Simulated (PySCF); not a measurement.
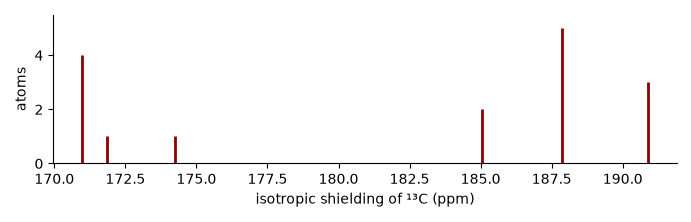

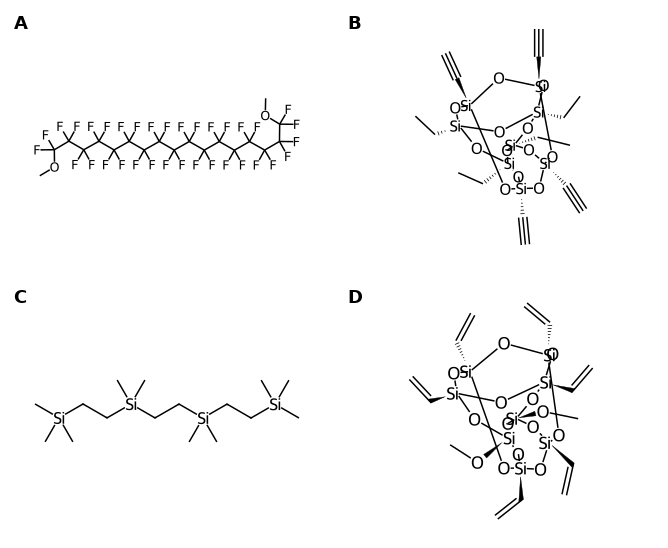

The sticks are computed shieldings of one of the molecules, for one fixed geometry (GFN2-xTB) without averaging over rotations. Low shielding means a high chemical shift. Method: GIAO KT3/pcSseg-1 NMR shielding, non-relativistic, gas phase (PySCF 2.14.0).

Match the spectrum to a structure.

C, `C[Si](C)(C)CC[Si](C)(C)CC[Si](C)(C)CC[Si](C)(C)C`. Its 16 C atoms give lines at 171.0 (4 atoms), 171.8, 174.2, 185.0 (2 atoms), 187.9 (5 atoms), 190.9 (3 atoms) ppm.

The geometry is semi-empirical. Around Si such bond lengths and angles can be off by a tenth of an ångström or more and by several degrees, and values that hang on the shape move with them.

Timing: 4 timed runs behind this (KT3/pcSseg-1 NMR shielding; inputs of 60 to 62 atoms) needed 50 to 89 s of wall time each, on 2 to 8 threads of various Arm Neoverse and Intel Xeon processors. The hosts were shared, so the times are rough.
